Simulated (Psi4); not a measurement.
# Single-point calculation, with input and output: BN (part 1 of 2)

System: BN (boron nitride), multiplicity 3.
Method: CCSD(T)/def2-TZVP, UHF (Psi4 1.11).

The geometry was optimised with TPSS/def2-TZVP.

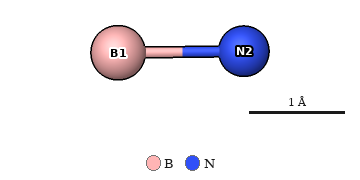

The input geometry (ball-and-stick view, seen at a tilt; atoms are numbered from 1 in the order of the input). Bond lengths as drawn: B–N 1.33 Å.

Results in brief:

- outcome: converged
- total energy: −79.268721 hartree
- SCF energy: −79.016873 hartree
- MP2 energy: −79.236177 hartree
- CCSD energy: −79.255870 hartree
- correlation energy: −0.251848 hartree
- (T) correction: −0.012851 hartree
- basis functions: 62
- T1 diagnostic: 0.063
- ⟨S²⟩: 2.053
- hardware: 1 thread of Intel Xeon (Granite Rapids), 12 GiB of memory available, shared host
- wall time: 12 s
- peak memory: 0.4 GiB

Further notes kept with the run: large T1.

Input (input.dat):
```
memory 1600 MB

molecule {
  0 3
  B      0.030362    -0.029890    -0.096985
  N      0.023342     0.030034     1.233165
  symmetry c1
}

set basis def2-TZVP
set reference uhf
set scf_type pk
set num_frozen_docc 2

E, wfn = energy('ccsd(t)', return_wfn=True)
print_variables()
```

Launched with:
```bash
psi4 -n 1 input.dat output.dat
```

Log:
```
Psi4 1.11 release

   => Loading Basis Set <=

    Name: DEF2-TZVP
    Role: ORBITAL
    Keyword: BASIS

         ---------------------------------------------------------
                                   SCF
                              UHF Reference
                        1 Threads,   1525 MiB Core
         ---------------------------------------------------------

  ==> Geometry <==

    Molecular point group: c1
    Full point group: C_inf_v

    Geometry (in Angstrom), charge = 0, multiplicity = 3:

       Center              X                  Y                   Z               Mass
    ------------   -----------------  -----------------  -----------------  -----------------
         B            0.000000000000     0.000000000000    -0.745444469122    11.009305360000
         N           -0.000000000000    -0.000000000000     0.586073157001    14.003074004430

  Running in c1 symmetry.

  Rotational constants: A = ************  B =      1.54267  C =      1.54267 [cm^-1]
  Rotational constants: A = ************  B =  46248.22455  C =  46248.22455 [MHz]
  Nuclear repulsion =   13.909843933031258

  Charge       = 0
  Multiplicity = 3
  Electrons    = 12
  Nalpha       = 7
  Nbeta        = 5

  ==> Algorithm <==

  SCF Algorithm Type is PK.
  DIIS enabled.
  MOM disabled.
  Fractional occupation disabled.
  Guess Type is SAD.
  Energy threshold   = 1.00e-08
  Density threshold  = 1.00e-08
  Integral threshold = 1.00e-12

  ==> Primary Basis <==

  Basis Set: DEF2-TZVP
    Blend: DEF2-TZVP
    Number of shells: 22
    Number of basis functions: 62
    Number of Cartesian functions: 72
    Spherical Harmonics?: true
    Max angular momentum: 3

  ==> Integral Setup <==

  Using in-core PK algorithm.
   Calculation information:
      Number of atoms:                   2
      Number of AO shells:              22
      Number of primitives:             40
      Number of atomic orbitals:        72
      Number of basis functions:        62

      Integral cutoff                 1.00e-12
      Number of threads:                 1

  Performing in-core PK
  Using 3816162 doubles for integral storage.
  We computed 31876 shell quartets total.
  Whereas there are 32131 unique shell quartets.

  ==> DiskJK: Disk-Based J/K Matrices <==

    J tasked:                  Yes
    K tasked:                  Yes
    wK tasked:                  No
    Memory [MiB]:             1144
    Schwarz Cutoff:          1E-12

  Minimum eigenvalue in the overlap matrix is 7.9896838953E-04.
  Reciprocal condition number of the overlap matrix is 1.6856531921E-04.
    Using symmetric orthogonalization.

  ==> Pre-Iterations <==

  SCF Guess: Superposition of Atomic Densities via on-the-fly atomic UHF (no occupation information).

   -------------------------
    Irrep   Nso     Nmo
   -------------------------
     A         62      62
   -------------------------
    Total      62      62
   -------------------------

  ==> Iterations <==

                        Total Energy        Delta E     RMS |[F,P]|

   @UHF iter SAD:   -77.89255243005623   -7.78926e+01   0.00000e+00
   @UHF iter   1:   -78.94400469883855   -1.05145e+00   5.75606e-03 ADIIS/DIIS
   @UHF iter   2:   -78.97986097851050   -3.58563e-02   4.34660e-03 ADIIS/DIIS
   @UHF iter   3:   -79.01468218885985   -3.48212e-02   4.67156e-04 ADIIS/DIIS
   @UHF iter   4:   -79.01592088413508   -1.23870e-03   1.56430e-04 ADIIS/DIIS
   @UHF iter   5:   -79.01622645396002   -3.05570e-04   1.02926e-04 ADIIS/DIIS
   @UHF iter   6:   -79.01641986582787   -1.93412e-04   8.03323e-05 DIIS
   @UHF iter   7:   -79.01661203923159   -1.92173e-04   6.10359e-05 DIIS
   @UHF iter   8:   -79.01676923879512   -1.57200e-04   4.08058e-05 DIIS
   @UHF iter   9:   -79.01687102916969   -1.01790e-04   9.76220e-06 DIIS
   @UHF iter  10:   -79.01687234165962   -1.31249e-06   4.24368e-06 DIIS
   @UHF iter  11:   -79.01687268322519   -3.41566e-07   2.47498e-06 DIIS
   @UHF iter  12:   -79.01687278282056   -9.95954e-08   1.09388e-06 DIIS
   @UHF iter  13:   -79.01687280252651   -1.97060e-08   3.85034e-07 DIIS
   @UHF iter  14:   -79.01687280360115   -1.07464e-09   9.30547e-08 DIIS
   @UHF iter  15:   -79.01687280369650   -9.53548e-11   4.02973e-08 DIIS
   @UHF iter  16:   -79.01687280370319   -6.69331e-12   4.92088e-09 DIIS
  Energy and wave function converged.

  ==> Post-Iterations <==

   @Spin Contamination Metric:   5.264218795E-02
   @S^2 Expected:                2.000000000E+00
   @S^2 Observed:                2.052642188E+00
   @S   Expected:                1.000000000E+00
   @S   Observed:                1.000000000E+00

    Orbital Energies [Eh]
    ---------------------

    Alpha Occupied:

       1A    -15.601804     2A     -7.706987     3A     -1.132101
       4A     -0.595093     5A     -0.509466     6A     -0.493161
       7A     -0.427375

    Alpha Virtual:

       8A      0.071567     9A      0.099980    10A      0.140151
      11A      0.150271    12A      0.227489    13A      0.232498
      14A      0.436578    15A      0.501845    16A      0.502102
      17A      0.518097    18A      0.543721    19A      0.577924
      20A      0.635366    21A      0.654704    22A      0.679686
      23A      0.884051    24A      1.019702    25A      1.073257
      26A      1.082357    27A      1.157754    28A      1.307889
      29A      1.309470    30A      1.574869    31A      1.611884
      32A      1.850242    33A      1.879508    34A      1.879515
      35A      1.988987    36A      1.989206    37A      2.042238
      38A      2.058173    39A      2.083982    40A      2.084442
      41A      2.212004    42A      2.346022    43A      2.393450
      44A      2.417361    45A      2.773123    46A      2.796966
      47A      2.812676    48A      3.423259    49A      4.272661
      50A      4.272672    51A      4.521566    52A      4.521655
      53A      4.897112    54A      4.944092    55A      4.968341
      56A      4.969372    57A      5.188985    58A      5.313132
      59A      5.354524    60A      5.578028    61A     14.502222
      62A     32.867159

    Beta Occupied:

       1A    -15.586641     2A     -7.674569     3A     -1.024583
       4A     -0.514154     5A     -0.438641

    Beta Virtual:

       6A     -0.007346     7A      0.007385     8A      0.125828
       9A      0.159105    10A      0.177071    11A      0.213412
      12A      0.287627    13A      0.308767    14A      0.454827
      15A      0.543882    16A      0.544028    17A      0.572503
      18A      0.582065    19A      0.618478    20A      0.650452
      21A      0.705844    22A      0.719689    23A      0.966431
      24A      1.057201    25A      1.116534    26A      1.118523
      27A      1.198103    28A      1.353930    29A      1.355284
      30A      1.623409    31A      1.639425    32A      1.889440
      33A      1.912383    34A      1.912383    35A      2.040360
      36A      2.040409    37A      2.111369    38A      2.118351
      39A      2.118524    40A      2.118643    41A      2.265967
      42A      2.392336    43A      2.421202    44A      2.436645
      45A      2.822601    46A      2.824202    47A      2.830112
      48A      3.452842    49A      4.301978    50A      4.301979
      51A      4.551576    52A      4.551589    53A      4.949647
      54A      4.954256    55A      5.003984    56A      5.004053
      57A      5.214373    58A      5.353017    59A      5.353907
      60A      5.595284    61A     14.535908    62A     32.876512

    Final Occupation by Irrep:
              A
    DOCC [     5 ]
    SOCC [     2 ]
    NA   [     7 ]
    NB   [     5 ]

  @UHF Final Energy:   -79.01687280370319

   => Energetics <=

    Nuclear Repulsion Energy =             13.9098439330312580
    One-Electron Energy =                -134.1488597829981870
    Two-Electron Energy =                  41.2221430462637315
    Total Energy =                        -79.0168728037031940

  UHF NO Occupations:
  HONO-2 :    5  A 1.9754142
  HONO-1 :    6  A 1.0000000
  HONO-0 :    7  A 1.0000000
  LUNO+0 :    8  A 0.0245858
  LUNO+1 :    9  A 0.0015629
  LUNO+2 :   10  A 0.0004746
  LUNO+3 :   11  A 0.0000007

Computation Completed

Properties will be evaluated at   0.000000,   0.000000,   0.000000 [a0]

Properties computed using the SCF density matrix

 Multipole Moments:

 ------------------------------------------------------------------------------------
     Multipole            Electronic (a.u.)      Nuclear  (a.u.)        Total (a.u.)
 ------------------------------------------------------------------------------------

 L = 1.  Multiply by 2.5417464519 to convert [e a0] to [Debye]
 Dipole X            :          0.0000000           -0.0000000            0.0000000
 Dipole Y            :         -0.0000000           -0.0000000           -0.0000000
 Dipole Z            :         -1.8059980            0.7091949           -1.0968032
 Magnitude           :                                                    1.0968032

 ------------------------------------------------------------------------------------

	total time  =          1 seconds =       0.02 minutes
 MINTS: Wrapper to libmints.

   Calculation information:
      Number of threads:                 1
      Number of atoms:                   2
      Number of AO shells:              22
      Number of SO shells:              22
      Number of primitives:             40
      Number of atomic orbitals:        72
      Number of basis functions:        62

      Number of irreps:                  1
      Integral cutoff                 1.00e-12
      Number of functions per irrep: [  62 ]

 OEINTS: Overlap, kinetic, potential, dipole, and quadrupole integrals
         stored in file 35.

      Computing two-electron integrals...done
      Computed 380279 non-zero two-electron integrals.
        Stored in file 33.

	Wfn Parameters:
	--------------------
	Wavefunction         = CCSD_T
	Number of irreps     = 1
	Number of MOs        = 62
	Number of active MOs = 60
	AO-Basis             = NONE
	Semicanonical        = false
	Reference            = UHF
	Print Level          = 1

	IRREP	# MOs	# FZDC	# DOCC	# SOCC	# VIRT	# FZVR
	-----	-----	------	------	------	------	------
	 A	   62	    2	    3	    2	    55	    0
	Transforming integrals...
	IWL integrals will be deleted.
	(OO|OO)...
	Presorting SO-basis two-electron integrals.
	Sorting File: SO Ints (nn|nn) nbuckets = 1
	Constructing frozen core operators
	Starting AA/AB first half-transformation.
	Sorting AA/AB half-transformed integrals.
	Starting BB first half-transformation.
	Sorting BB half-transformed integrals.
	First half integral transformation complete.
	Starting AA second half-transformation.
	Starting AB second half-transformation.
	Starting BB second half-transformation.
	Two-electron integral transformation complete.
	(OO|OV)...
	Starting AA second half-transformation.
	Starting AB second half-transformation.
	Starting BB second half-transformation.
	Two-electron integral transformation complete.
	(OO|VV)...
	Starting AA second half-transformation.
	Starting AB second half-transformation.
	Starting BB second half-transformation.
	Two-electron integral transformation complete.
	(OV|OO)...
	Starting AA/AB first half-transformation.
	Sorting AA/AB half-transformed integrals.
	Starting BB first half-transformation.
	Sorting BB half-transformed integrals.
	First half integral transformation complete.
	Starting AA second half-transformation.
	Starting AB second half-transformation.
	Starting BB second half-transformation.
	Two-electron integral transformation complete.
	(OV|OV)...
	Starting AA second half-transformation.
	Starting AB second half-transformation.
	Starting BB second half-transformation.
	Two-electron integral transformation complete.
	(OV|VV)...
	Starting AA second half-transformation.
	Starting AB second half-transformation.
	Starting BB second half-transformation.
	Two-electron integral transformation complete.
	(VV|OO)...
	Starting AA/AB first half-transformation.
	Sorting AA/AB half-transformed integrals.
	Starting BB first half-transformation.
	Sorting BB half-transformed integrals.
	First half integral transformation complete.
	Starting AA second half-transformation.
	Starting AB second half-transformation.
	Starting BB second half-transformation.
	Two-electron integral transformation complete.
	(VV|OV)...
```
